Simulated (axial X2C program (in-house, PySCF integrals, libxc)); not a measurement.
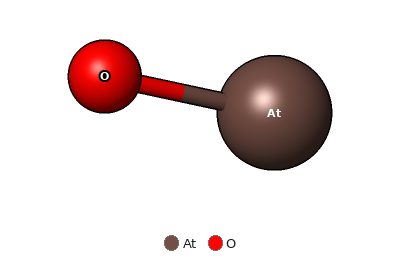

Fig. 1: The molecule at the reference distance of 1.977 Å.

# Run report: AtO, relativistic diatomic calculation

AtO, single determinant with Ω = 3/2. Computed at this level: HF, two-component X2C with atomic mean-field Coulomb and Gaunt terms, At dyall-cv3z, O dyall-av3z (cores contracted) (axial X2C program (in-house, PySCF integrals, libxc)).

**The input**
```
{"zs": [85, 8], "q": 0, "bas": ["dyall-cv3z", "dyall-av3z"], "levels": ["PBE0", "HF", "BHandHLYP"], "cc": true, "r0": 2.1, "thr": -1.0, "nmax": 90, "npts": 10, "nst": 2, "ntry": 6}
```

The line is the task of a batch: nuclear charges, charge, bases, the levels to run, a first guess of the distance and further settings. This report covers HF with spin-orbit coupling. The log is that of the reference distance 1.977 Å.

Hardware: 1 thread of Arm Neoverse V1, 24 GiB of memory available, shared host.

The run was one of a batch that the task file lists, launched with:
```bash
python <driver script> task.json out
```

**Output**
```
two-component X2C + atomic mean field  HF
basis functions 202  fitting functions 1102  grid points 5078
iter        total energy     max residual
   1     -22953.199989814     7.85e-01
   2     -22953.240080732     1.79e-02
   3     -22953.244573277     2.00e-02
   4     -22953.247456892     1.62e-02
   5     -22953.250146347     1.66e-02
   6     -22953.254828563     1.12e-02
   7     -22953.258263338     3.38e-03
   8     -22953.258120866     2.99e-03
   9     -22953.258557297     8.54e-04
  10     -22953.258596490     4.55e-04
  11     -22953.258605027     3.45e-04
  12     -22953.258612488     1.91e-04
  13     -22953.258617498     3.27e-04
  14     -22953.258622403     8.48e-05
  15     -22953.258622968     4.90e-05
  16     -22953.258623074     1.21e-05
  17     -22953.258623079     3.24e-06
  18     -22953.258623080     7.11e-07
converged
one-electron -31670.98984165  Coulomb 8981.81632078  exact exchange -423.12350714  xc functional 0.00000000  nuclear repulsion 182.01340588  atomic mean-field constant -22.97500095
correlated 13  virtual 231  natural virtual 90  E(MP2) -0.335457387  MP2 remainder -0.017056167
iter   CCSD correlation   residual
   1     -0.327954275   1.37e-01
   2     -0.338121937   7.29e-02
   3     -0.344056011   4.73e-02
   4     -0.347233283   3.09e-02
   5     -0.348920818   1.41e-02
   6     -0.349061163   5.53e-03
   7     -0.349198098   2.53e-03
   8     -0.349196699   1.21e-03
   9     -0.349174506   4.98e-04
  10     -0.349191081   2.18e-04
  11     -0.349188596   8.63e-05
  12     -0.349189100   3.47e-05
  13     -0.349188650   1.80e-05
  14     -0.349188475   9.86e-06
  15     -0.349188413   5.29e-06
  16     -0.349188421   2.29e-06
(T) -0.014290697225176457  T1 0.0847  D1 0.2771  max T2 0.074
```

**The points of the curve**

```
R (Å)    E (hartree)  dipole (D; origin at the first atom, positive when the second is positive)  highest filled (eV)  lowest empty (eV)
1.720  −22953.205059                                                                       −3.15                −9.08               0.39
1.799  −22953.231160                                                                       −2.72                −9.06               0.92
1.858  −22953.244396                                                                       −2.60                −9.09               1.20
1.918  −22953.253244                                                                       −2.58                −9.13               0.95
1.977  −22953.258623                                                                       −2.60                −9.19               0.71
2.046  −22953.261861                                                                       −2.52                −9.25               0.44
2.115  −22953.263579                                                                       −2.21                −9.26               0.26
2.204  −22953.265628                                                                       −1.67                −9.22               0.12
2.313  −22953.268482                                                                       −1.15                −9.16              −0.01
2.471  −22953.272493                                                                       −0.66                −9.08              −0.17
```

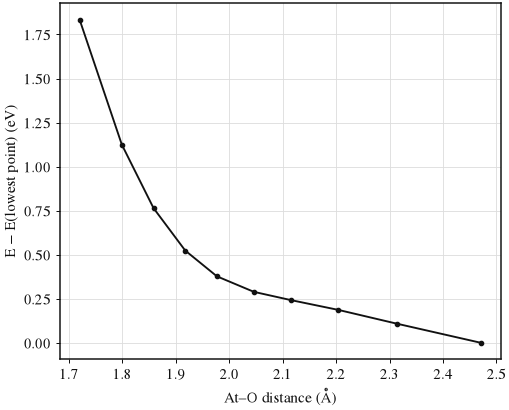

Fig. 2: Energy at 10 bond lengths, for one set of occupations held fixed; the line joins the points. The lowest point is at 2.47 Å, the end of the range, so no minimum is bracketed. The whole curve lies above At + O, so the molecule isn't bound against them at this level.

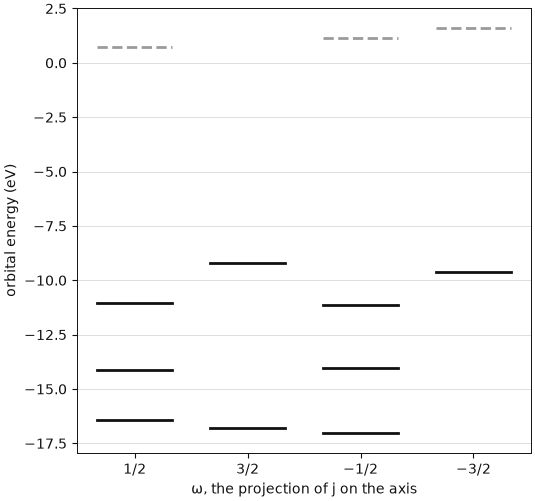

Fig. 3: Orbital energies near the frontier at 1.98 Å, filled (solid) and empty (dashed). The highest filled spinor (3/2; 88 % At p, 6 % O p) lies at −9.19 eV, the lowest empty one (1/2; 68 % At p, 12 % O p) at 0.71 eV.

**Key numbers**

| quantity | value |
| --- | --- |
| outcome | converged |
| wall time | 10 s |

**Remarks**

Hartree–Fock lacks correlation, so it usually binds too weakly.
